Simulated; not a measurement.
C$_{6}$H$_{13}$: several calculations on one system

## 1. Relaxation

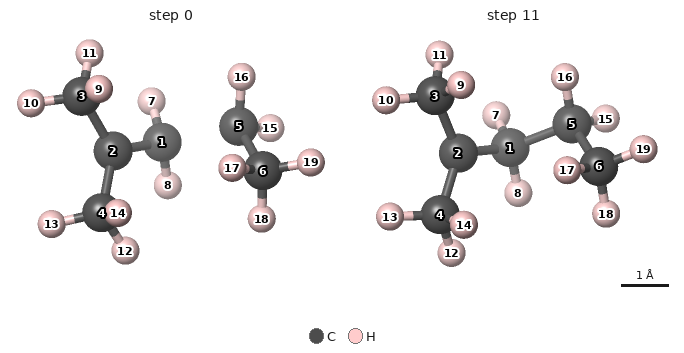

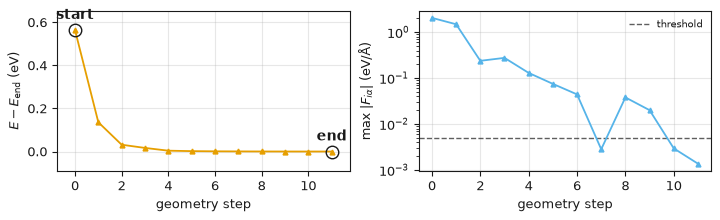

First and last geometry of a relaxation of C$_{6}$H$_{13}$ (multiplicity 2) (started from a transition state, displaced along its imaginary mode), with the history of the run. Style: ball-and-stick. Shown at a tilt.

The calculation used UKS PBE0-D4/def2-TZVP. Set-up: force threshold 0.005 eV/Å; at most 200 steps.

### Did the run converge, and what did it change?

It converged. The atom that moves furthest after the best rigid fit is H9 (0.44 Å). Largest moves by element: H 0.44 Å, C 0.25 Å. Some distances before and after: C1–C5 1.763 → 1.536 Å, C1–C2 1.454 → 1.490 Å, C1–H7 1.124 → 1.099 Å, C5–C6 1.530 → 1.518 Å. Bond angles that change, for instance: C5–C6–H19 116.9° → 111.4°, H7–C1–H8 109.3° → 106.6°, C3–C2–C4 116.3° → 118.5°. Over 11 geometry steps the energy falls by 0.564 eV. Largest force component: 2.1 eV/Å at the start, 0.0014 eV/Å at the end. The forces were under the threshold at step 7 (counted from 0), but the run went on from there. The run took about 30 s of wall time on a shared GPU.

## 2. Relaxation

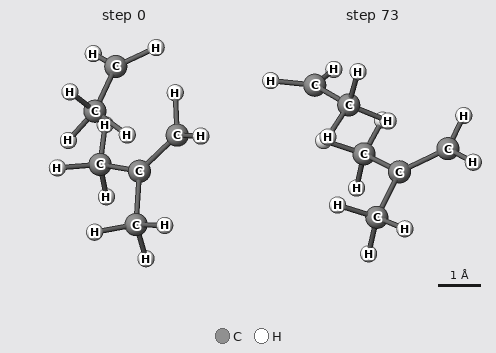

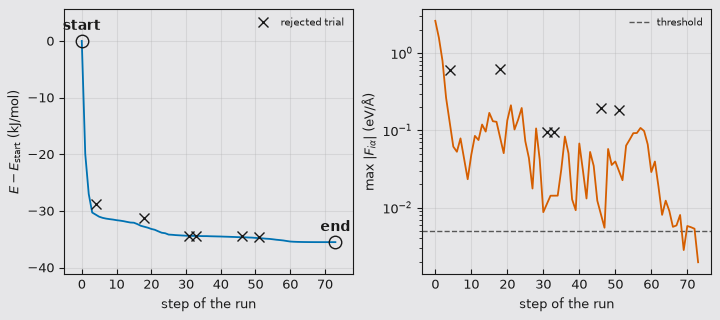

First and last geometry of a relaxation of C6H13 (multiplicity 2) (started from a transition state, displaced along its imaginary mode), with the history of the run. Style: ball-and-stick. Shown from a free direction.

Computed with UKS PBE0-D4/def2-TZVP.

The input:
```yaml
crystal:
  periodic: [false, false, false]
  atoms:
    - {symbol: C, position_ang: [-0.831905, 1.203734, -0.361789]}
    - {symbol: C, position_ang: [-0.903633, -0.030656, -0.752550]}
    - {symbol: C, position_ang: [-1.933268, -0.974758, -0.210592]}
    - {symbol: C, position_ang: [-0.046031, -0.558352, -1.862008]}
    - {symbol: C, position_ang: [1.011913, 0.857867, 1.840027]}
    - {symbol: C, position_ang: [2.009645, 0.058022, 1.108847]}
    - {symbol: H, position_ang: [-1.343419, 1.546460, 0.573981]}
    - {symbol: H, position_ang: [0.051033, 1.842055, -0.612124]}
    - {symbol: H, position_ang: [-1.471208, -1.887110, 0.179671]}
    - {symbol: H, position_ang: [-2.619791, -1.283854, -1.003724]}
    - {symbol: H, position_ang: [-2.514164, -0.514289, 0.589439]}
    - {symbol: H, position_ang: [0.704269, 0.172261, -2.166655]}
    - {symbol: H, position_ang: [-0.666560, -0.798278, -2.730305]}
    - {symbol: H, position_ang: [0.465333, -1.481660, -1.574664]}
    - {symbol: H, position_ang: [1.030510, 1.956916, 1.825746]}
    - {symbol: H, position_ang: [0.156185, 0.377730, 2.339763]}
    - {symbol: H, position_ang: [1.624504, -0.899934, 0.741333]}
    - {symbol: H, position_ang: [2.460115, 0.580391, 0.256952]}
    - {symbol: H, position_ang: [2.816670, -0.166546, 1.818749]}
basis:
  gaussian: {orbitals: def2-TZVP}
magnetization: {spin_polarized: true, initial_magnetization: 1}
hamiltonian: {xc: pbe0, dispersion: d4}
relax: {f_tol: 0.005, max_steps: 200}
```

Did the run converge, and what did it change?

It converged. Over 67 accepted moves (73 points after the start) the energy falls by 35.5 kJ/mol. The largest force component goes from 2.6 to 0.002 eV/Å. The line search rejected the trial steps at points 4, 18, 31, 33, 46, 51 of the run, counted from 0. The largest move after the best rigid fit is that of H15, 2.11 Å. Largest moves by element: H 2.11 Å, C 1.28 Å. Near-neighbour distances that change, for instance: C1–H7 1.120 → 1.085 Å, C1–C2 1.297 → 1.329 Å, C5–H15 1.099 → 1.082 Å, C5–C6 1.473 → 1.478 Å. Among the angles between lasting bonds that change: H7–C1–H8 111.9° → 117.1°, C5–C6–H19 106.7° → 111.8°, C5–C6–H18 113.9° → 111.4°.

Limits of the set-up: the start holds two separate molecules, 2.6 Å apart at their closest, whose relative position is a soft coordinate.

## 3. Reaction

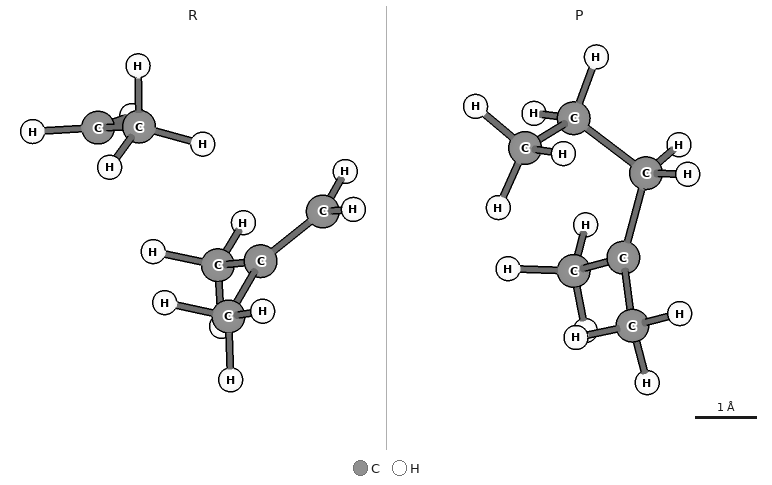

Reactant (R) and product (P) of one elementary step of C₆H₁₃ (multiplicity 2). The picture is a ball-and-stick view, seen from a free direction.

Stationary points at PBE0-D4/def2-TZVP, single-point energies with CCSD(T)/CBS, PBE-D4, r2SCAN-D4, PBE-QIDH (def2-TZVPP where no basis is named). The energies are electronic, without zero-point or thermal terms, and both ends are the relaxed geometries reached downhill from the saddle, with any fragments still in contact. CCSD(T)/CBS stands for a frozen-core estimate: MP2 correlation extrapolated from def2-TZVPP and def2-QZVPP, CCSD(T) minus MP2 from the smaller set.

What is the transition state like, and how high is the barrier?

Counted by bonded pieces, R holds C₂H₅ + C₄H₈ and P holds C₆H₁₃. From R over the saddle to P, a bond forms: C–C (4.06 → 2.33 → 1.54 Å). The saddle has one imaginary mode, 394i cm⁻¹. With CCSD(T)/CBS the barrier is 33.5 kJ/mol from R and 129.6 kJ/mol from P, and P lies 96.1 kJ/mol below R. By Pauling bond orders of the changing bonds the saddle lies closer to R, the higher end, as Hammond's postulate suggests.

```
      level  barrier from R (kJ/mol)  barrier from P (kJ/mol)  P less R (kJ/mol)
CCSD(T)/CBS                     33.5                    129.6              −96.1
     PBE-D4                     12.6                    116.0             −103.5
  r2SCAN-D4                     19.2                    120.8             −101.6
   PBE-QIDH                     33.6                    147.3             −113.7
```

Against CCSD(T)/CBS, PBE-QIDH comes closest on the barrier from R (+0.1 kJ/mol) and PBE-D4 misses most (−20.9 kJ/mol).

The saddle point in the same view, with dashed sticks for the bonds that form or break:

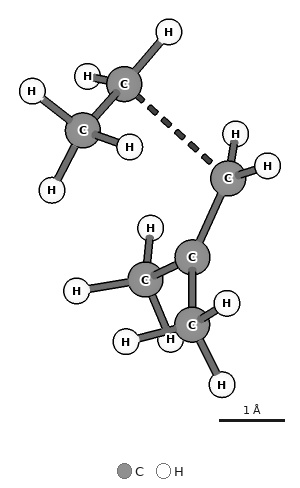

Limits of the set-up: the start holds two separate molecules, 2.7 Å apart at their closest, whose relative position is a soft coordinate.

## 4. Reaction

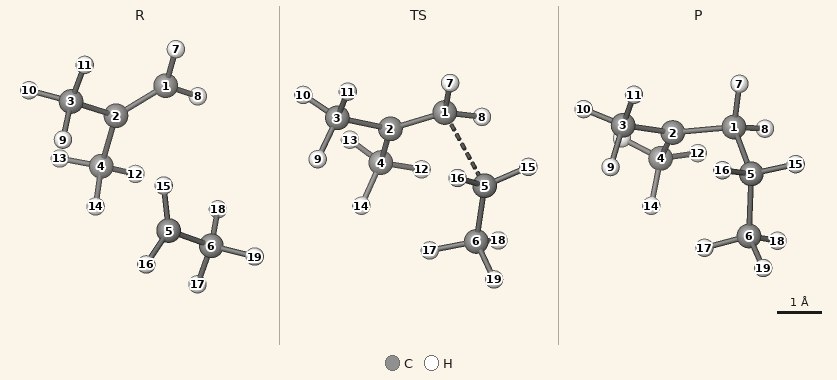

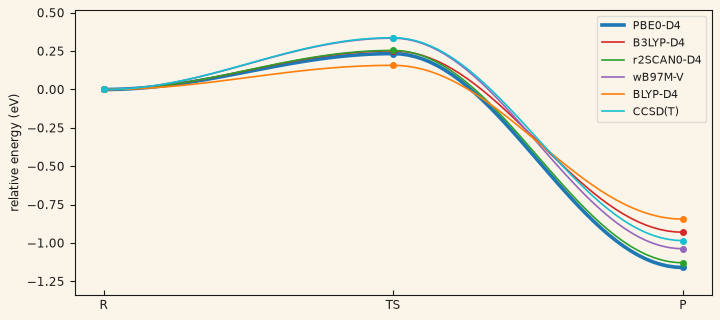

A reaction step of C6H13 (multiplicity 2), with its energy diagram. A ball-and-stick model, seen from a free direction. Dashed sticks mark bonds that form or break.

Stationary points at PBE0-D4/def2-TZVP, single-point energies with PBE0-D4, B3LYP-D4, r2SCAN0-D4, wB97M-V, BLYP-D4, CCSD(T) (def2-TZVPP where no basis is named). The energies are electronic, without zero-point or thermal terms, and both ends are the relaxed geometries reached downhill from the saddle, with any fragments still in contact.

Q: Describe the step and its energetics.

A: Counted by bonded pieces, R holds C₂H₅ + C₄H₈ and P holds C₆H₁₃. From R over the saddle to P, a bond forms: C1–C5 (4.06 → 2.33 → 1.54 Å). The saddle has one imaginary mode, 394i cm⁻¹. With PBE0-D4 the barrier is 0.23 eV from R and 1.39 eV from P, and P lies 1.16 eV below R. By Pauling bond orders of the changing bonds the saddle lies closer to R, the higher end, as Hammond's postulate suggests.

```
     level  barrier from R (eV)  barrier from P (eV)  P less R (eV)
   PBE0-D4                 0.23                 1.39          −1.16
  B3LYP-D4                 0.25                 1.18          −0.93
r2SCAN0-D4                 0.25                 1.38          −1.13
   wB97M-V                 0.33                 1.37          −1.04
   BLYP-D4                 0.16                 1.00          −0.84
   CCSD(T)                 0.34                 1.32          −0.98
```

Limits of the set-up: the start holds two separate molecules, 2.7 Å apart at their closest, whose relative position is a soft coordinate.

Hardware for the timed runs behind this: one NVIDIA H100 GPU, with 2 threads (processor not recorded). Some GPUs were shared with other jobs. The program was a development build.
